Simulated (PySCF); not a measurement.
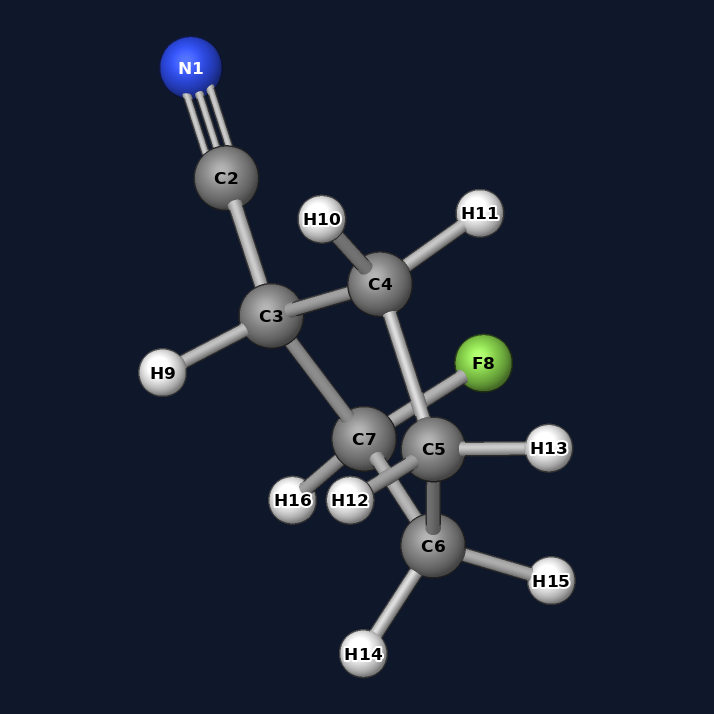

The questions are on Hirshfeld charges. The geometry was computed by an optimisation with PBE0-D3(BJ)/def2-SVP. No frequency run is at hand to confirm it as a minimum. Level of theory: PBE0/pcSseg-1 in chloroform (IEF-PCM) (PySCF 2.14.0).

List the Hirshfeld charges.

```csv
atom,value (e)
N1,−0.27
C2,0.09
C3,−0.01
C4,−0.06
C5,−0.06
C6,−0.07
C7,0.08
F8,−0.12
H9,0.08
H10,0.05
H11,0.04
H12,0.04
H13,0.05
H14,0.05
H15,0.05
H16,0.06
```

Run time: the PBE0/pcSseg-1 NMR shielding run behind this (16 atoms in its input) needed 23 s on one thread of Arm Neoverse V1, with a peak memory of 0.97 GiB. The host was shared with other jobs, which can slow a run.
